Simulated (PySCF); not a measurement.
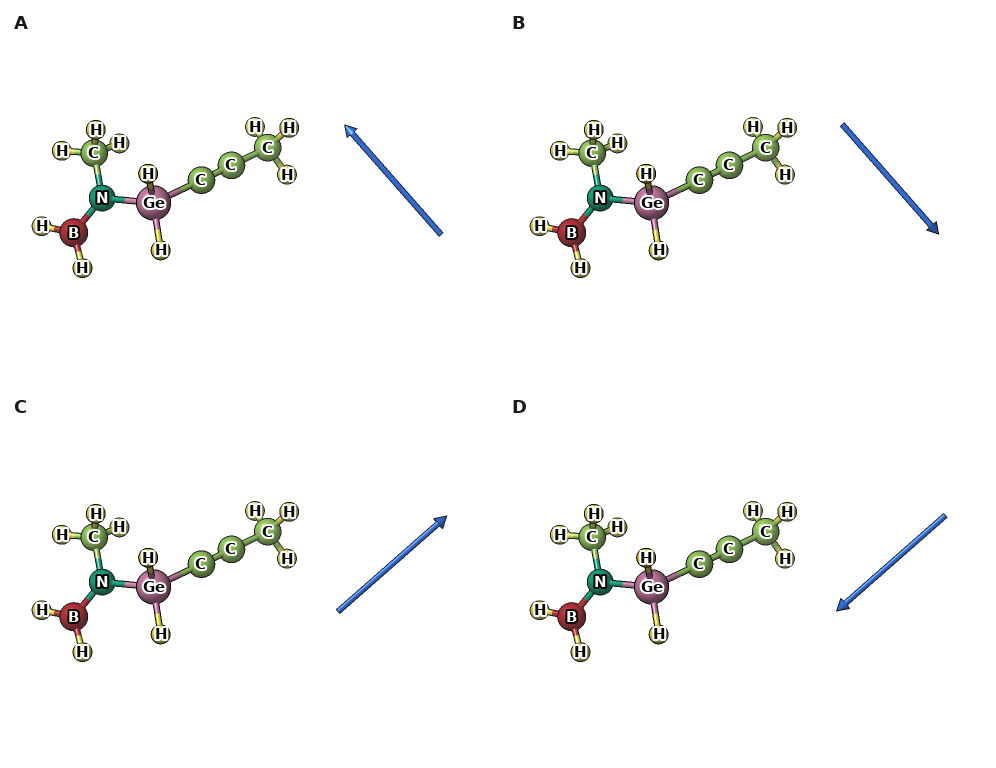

The same molecule four times, each with an arrow. The computed structure is the end point of a GFN2-xTB optimisation. No frequency run is at hand to confirm it as a minimum. Method: CAM-B3LYP/def2-SVPD, gas phase (PySCF 2.14.0).

### Which arrow points along the dipole moment, from the negative to the positive end?

C. The dipole moment is 2.75 D.

The geometry is semi-empirical. Around B, Ge such bond lengths and angles can be off by a tenth of an ångström or more and by several degrees, and values that hang on the shape move with them.

Time and hardware: the TDDFT CAM-B3LYP/def2-SVPD run behind this (17 atoms in its input) needed 2.6 min (wall time) on one thread of AMD EPYC, with a peak memory of 1.1 GiB. The host was shared with other jobs, which can slow a run.
